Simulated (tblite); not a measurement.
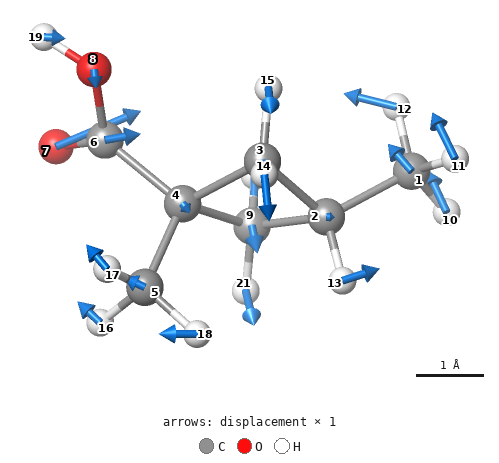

This is a relaxation of C$_{7}$H$_{12}$O$_{2}$. The starting structure is drawn; blue arrows show the displacements, at their true length. The two geometries are superimposed by the best rigid fit.

Style: ball-and-stick. Shown from a free direction.

All numbers below come from GFN2-xTB geometry optimisation, gas phase (tblite). 

Q: Which element moves most?

A: Oxygen: up to 1.41 Å, against 0.86 Å for hydrogen.

Q: What did the optimiser do to the structure, and how much energy did it gain?

A: After 89 geometry steps the energy has fallen by 28.6 kJ/mol. The atom that moves furthest after the best rigid fit is an O atom (1.41 Å). By element the largest moves are O 1.41 Å, H 0.86 Å, C 0.59 Å. Some distances before and after: C–C 1.571 → 1.511 Å, C–C 1.575 → 1.547 Å, C–C 1.561 → 1.539 Å, C–O 1.223 → 1.202 Å. Bond angles that change, for instance: C–O–H 103.2° → 110.0°, C–C–C 117.4° → 112.0°, O–C–O 118.6° → 122.0°. Among other motions, torsion angles change about C–C by about 40°, C–C by about 30°, C–C by about 30°. Cost: 0.52 s on 1 thread of Arm Neoverse V2, on a shared host.
